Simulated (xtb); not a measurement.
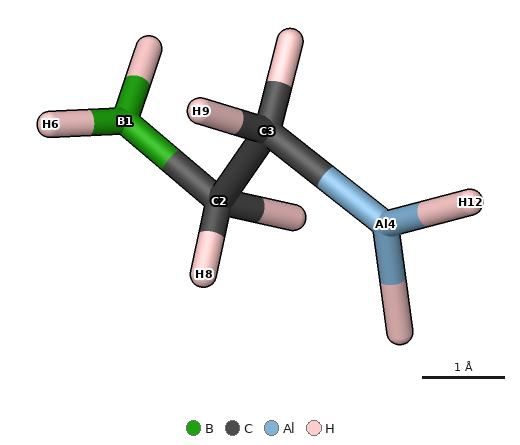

*The input geometry (stick view, seen at a tilt; atoms are numbered from 1 in the order of the input). Sticks mark near contacts.*

Bond lengths as drawn: Al–C 1.93 Å, Al–H 1.53 to 1.54 Å, B–C 1.58 Å, B–H 1.06 to 1.23 Å, C–C 1.60 Å and C–H 1.02 to 1.21 Å.

## C2H8AlB: geometry relaxation (part 1 of 4)

System: C2H8AlB.
Method: GFN1-xTB (xtb 6.7.1).

The input (input.xyz):
```
12

B     -1.481860     1.078900     0.774810
C     -0.838790     0.028280    -0.210810
C      0.650630     0.087470     0.362400
Al     1.508940    -1.168950    -0.820170
H     -1.412680     2.255590     0.428860
H     -1.801040     0.758730     1.728840
H     -0.734600     0.242270    -1.354350
H     -1.054330    -0.971080    -0.145710
H      0.657070    -0.115960     1.492320
H      1.037880     1.231700     0.336360
H      0.623440    -1.849740    -1.884340
H      2.991510    -1.535730    -0.859500
```

File input.inp:
```
$opt
   hessian=swart
$end
```

Hardware: 1 thread of Intel Xeon @ 2.50GHz (Skylake/Cascade Lake), 189 GiB of memory available, shared host.

Run as:
```bash
xtb input.xyz --gfn 1 -o normal -I input.inp > input.out
```

Output:
```
* xtb version 6.7.1
   ID    Z sym.   atoms
    1    5 B      1
    2    6 C      2, 3
    3   13 Al     4
    4    1 H      5-12

           -------------------------------------------------
          |                Calculation Setup                |
           -------------------------------------------------

          program call               : xtb input.xyz --gfn 1 -o normal -I input.inp
          coordinate file            : input.xyz
          omp threads                :                     1

           -------------------------------------------------
          |                 G F N 1 - x T B                 |
           -------------------------------------------------

      * Hamiltonian:
        H0-scaling (s, p, d)           1.850000    2.250000    2.000000
        zeta-weighting                 0.000000
      * Dispersion:
        s8                             2.400000
        a1                             0.630000
        a2                             5.000000
        s9                             0.000000
      * Repulsion:
        kExp                           1.500000
        rExp                           1.000000
      * Coulomb:
        alpha                          2.000000
        third order                    atomic
        anisotropic                    false
      * Halogen bond correction:
        rad-scale                      1.300000
        damping                        0.440000

          ...................................................
          :                      SETUP                      :
          :.................................................:
          :  # basis functions                  38          :
          :  # atomic orbitals                  37          :
          :  # shells                           25          :
          :  # electrons                        22          :
          :  # halogen bonds                     0          :
          :  max. iterations                   250          :
          :  Hamiltonian                  GFN1-xTB          :
          :  restarted?                      false          :
          :  GBSA solvation                  false          :
          :  PC potential                    false          :
          :  electronic temp.          300.0000000     K    :
          :  accuracy                    1.0000000          :
          :  -> integral cutoff          0.2500000E+02      :
          :  -> integral neglect         0.1000000E-07      :
          :  -> SCF convergence          0.1000000E-05 Eh   :
          :  -> wf. convergence          0.2000000E-04 e    :
          :  Broyden damping             0.4000000          :
          :  net charge                          0          :
          :  unpaired electrons                  0          :
          ...................................................

 iter      E             dE          RMSdq      gap      omega  full diag
   1    -11.2280506 -0.112281E+02  0.730E+00    4.34       0.0  T
   2    -11.2587537 -0.307031E-01  0.447E+00    4.39       1.0  T
   3    -11.2590943 -0.340618E-03  0.832E-01    3.70       1.0  T
   4    -11.2624253 -0.333099E-02  0.244E-01    3.99       1.0  T
   5    -11.2625976 -0.172280E-03  0.206E-02    4.06       1.4  T
   6    -11.2626006 -0.301757E-05  0.389E-03    4.05       7.4  T
   7    -11.2626006 -0.505990E-07  0.848E-04    4.05      34.0  T
   8    -11.2626006 -0.247062E-08  0.268E-04    4.05     107.7  T
   9    -11.2626006 -0.347047E-10  0.480E-05    4.05     601.6  T
  10    -11.2626006 -0.391154E-11  0.201E-05    4.05    1435.8  T

   *** convergence criteria satisfied after 10 iterations ***

         #    Occupation            Energy/Eh            Energy/eV
      -------------------------------------------------------------
         1        2.0000           -0.6356438             -17.2967
       ...           ...                  ...                  ...
         5        2.0000           -0.5288901             -14.3918
         6        2.0000           -0.4874819             -13.2651
         7        2.0000           -0.4781832             -13.0120
         8        2.0000           -0.4731422             -12.8749
         9        2.0000           -0.4514674             -12.2851
        10        2.0000           -0.4431600             -12.0590
        11        2.0000           -0.4136279             -11.2554 (HOMO)
        12                         -0.2648491              -7.2069 (LUMO)
        13                         -0.1906795              -5.1887
        14                         -0.1480964              -4.0299
        15                         -0.1317232              -3.5844
        16                         -0.1106959              -3.0122
       ...                                ...                  ...
        37                          1.1015646              29.9751
      -------------------------------------------------------------
                  HL-Gap            0.1487788 Eh            4.0485 eV
             Fermi-level           -0.3392385 Eh           -9.2311 eV

 SCC (total)                   0 d,  0 h,  0 min,  0.029 sec
 SCC setup                      ...        0 min,  0.000 sec (  0.809%)
 Dispersion                     ...        0 min,  0.000 sec (  0.351%)
 classical contributions        ...        0 min,  0.000 sec (  0.166%)
 integral evaluation            ...        0 min,  0.007 sec ( 23.626%)
 iterations                     ...        0 min,  0.008 sec ( 26.145%)
 molecular gradient             ...        0 min,  0.014 sec ( 47.308%)
 printout                       ...        0 min,  0.000 sec (  1.449%)

         :::::::::::::::::::::::::::::::::::::::::::::::::::::
         ::                     SUMMARY                     ::
         :::::::::::::::::::::::::::::::::::::::::::::::::::::
         :: total energy             -11.129208483939 Eh    ::
         :: gradient norm              0.181829720325 Eh/a0 ::
         :: HOMO-LUMO gap              4.048478305298 eV    ::
         ::.................................................::
         :: SCC energy               -11.262600649706 Eh    ::
         :: -> electrostatic           0.006815599231 Eh    ::
         :: repulsion energy           0.136942117515 Eh    ::
         :: dispersion energy         -0.003549951747 Eh    ::
         :: halogen bond corr.         0.000000000000 Eh    ::
         :: add. restraining           0.000000000000 Eh    ::
         :: total charge              -0.000000000000 e     ::
         :::::::::::::::::::::::::::::::::::::::::::::::::::::

      -----------------------------------------------------------
     |                   =====================                   |
     |                        A N C O P T                        |
     |                   =====================                   |
     |               Approximate Normal Coordinate               |
     |                Rational Function Optimizer                |
      -----------------------------------------------------------
      -----------------------------------------------------------
     |                   =====================                   |
     |                        A N C O P T                        |
     |                   =====================                   |
     |               Approximate Normal Coordinate               |
     |                Rational Function Optimizer                |
      -----------------------------------------------------------

          ...................................................
          :                      SETUP                      :
          :.................................................:
          :   optimization level            normal          :
          :   max. optcycles                   200          :
          :   ANC micro-cycles                  20          :
          :   degrees of freedom                30          :
          :.................................................:
          :   RF solver                   davidson          :
          :   write xtbopt.log                true          :
          :   linear?                        false          :
          :   energy convergence         0.5000000E-05 Eh   :
          :   grad. convergence          0.1000000E-02 Eh/α :
          :   maxmium RF displ.          1.0000000          :
          :   Hlow (freq-cutoff)         0.1000000E-01      :
          :   Hmax (freq-cutoff)         5.0000000          :
          :   S6 in model hess.         20.0000000          :
          ...................................................

generating ANC from exact Hessian ...
Using Swart-Hessian
 Shifting diagonal of input Hessian by    0.0000000000000000
 Lowest  eigenvalues of input Hessian
    0.000000    0.000000    0.000000    0.000000    0.000000    0.000000
    0.032702    0.037240    0.073169    0.085521    0.145762    0.152877
    0.218973    0.229299    0.242948    0.266282    0.301182    0.339787
 Highest eigenvalues
    1.254381    1.281185    1.404685    1.617020    1.779781    1.991432

........................................................................
.............................. CYCLE    1 ..............................
........................................................................

 iter      E             dE          RMSdq      gap      omega  full diag
   1    -11.2626006 -0.112626E+02  0.141E-06    4.05       0.0  T
   2    -11.2626006  0.710543E-14  0.361E-07    4.05   80052.2  T
   3    -11.2626006  0.000000E+00  0.113E-07    4.05  100000.0  T
     SCC iter.                  ...        0 min,  0.002 sec
     gradient                   ...        0 min,  0.013 sec
 * total energy  :   -11.1292085 Eh     change       -0.2364331E-11 Eh
   gradient norm :     0.1818297 Eh/α   predicted     0.0000000E+00 (-100.00%)
   displ. norm   :     0.1624276 α      lambda       -0.2707375E-01
   maximum displ.:     0.1154130 α      in ANC's #24, #13, #27, ...

........................................................................
.............................. CYCLE    2 ..............................
........................................................................

 iter      E             dE          RMSdq      gap      omega  full diag
   1    -11.2675011 -0.112675E+02  0.110E-01    4.04       0.0  T
   2    -11.2675383 -0.372651E-04  0.506E-02    4.06       1.0  T
   3    -11.2675421 -0.373118E-05  0.151E-02    4.06       1.9  T
   4    -11.2675421 -0.425549E-07  0.316E-03    4.06       9.1  T
   5    -11.2675422 -0.312183E-07  0.789E-04    4.06      36.6  T
   6    -11.2675422 -0.772438E-09  0.165E-04    4.06     174.8  T
   7    -11.2675422 -0.993641E-10  0.124E-05    4.06    2329.6  T
     SCC iter.                  ...        0 min,  0.005 sec
     gradient                   ...        0 min,  0.013 sec
 * total energy  :   -11.1477948 Eh     change       -0.1858633E-01 Eh
   gradient norm :     0.0800194 Eh/α   predicted    -0.1389401E-01 ( -25.25%)
   displ. norm   :     0.1471466 α      lambda       -0.1031367E-01
   maximum displ.:     0.0777501 α      in ANC's #24, #13, #27, ...

........................................................................
.............................. CYCLE    3 ..............................
........................................................................

 iter      E             dE          RMSdq      gap      omega  full diag
   1    -11.2769910 -0.112770E+02  0.108E-01    4.03       0.0  T
   2    -11.2770152 -0.241448E-04  0.526E-02    4.04       1.0  T
   3    -11.2770174 -0.226397E-05  0.149E-02    4.05       1.9  T
   4    -11.2770175 -0.710120E-07  0.308E-03    4.05       9.4  T
   5    -11.2770175 -0.428863E-07  0.752E-04    4.05      38.4  T
   6    -11.2770175 -0.105339E-08  0.162E-04    4.05     178.1  T
   7    -11.2770175 -0.805525E-10  0.817E-06    4.05    3534.8  T
     SCC iter.                  ...        0 min,  0.004 sec
     gradient                   ...        0 min,  0.014 sec
 * total energy  :   -11.1542590 Eh     change       -0.6464158E-02 Eh
   gradient norm :     0.0265990 Eh/α   predicted    -0.5268489E-02 ( -18.50%)
   displ. norm   :     0.0824358 α      lambda       -0.1632020E-02
   maximum displ.:     0.0324079 α      in ANC's #13, #7, #4, ...

........................................................................
.............................. CYCLE    4 ..............................
........................................................................

 iter      E             dE          RMSdq      gap      omega  full diag
   1    -11.2813176 -0.112813E+02  0.424E-02    4.02       0.0  T
   2    -11.2813201 -0.257452E-05  0.237E-02    4.03       1.2  T
   3    -11.2813204 -0.239728E-06  0.454E-03    4.03       6.4  T
   4    -11.2813204 -0.273486E-07  0.946E-04    4.03      30.5  T
   5    -11.2813204 -0.248137E-08  0.152E-04    4.03     189.9  T
   6    -11.2813204 -0.592273E-10  0.224E-05    4.03    1291.3  T
     SCC iter.                  ...        0 min,  0.004 sec
     gradient                   ...        0 min,  0.014 sec
 * total energy  :   -11.1553624 Eh     change       -0.1103452E-02 Eh
   gradient norm :     0.0197549 Eh/α   predicted    -0.8215566E-03 ( -25.55%)
   displ. norm   :     0.0919509 α      lambda       -0.1032725E-02
   maximum displ.:     0.0383806 α      in ANC's #7, #4, #13, ...

........................................................................
.............................. CYCLE    5 ..............................
........................................................................
```

Run time: the xtb run behind this (12 atoms in its input) took 0.69 s of wall time on one thread of Intel Xeon at 2.5 GHz (Skylake/Cascade Lake). The machine was shared, so the time is rough.
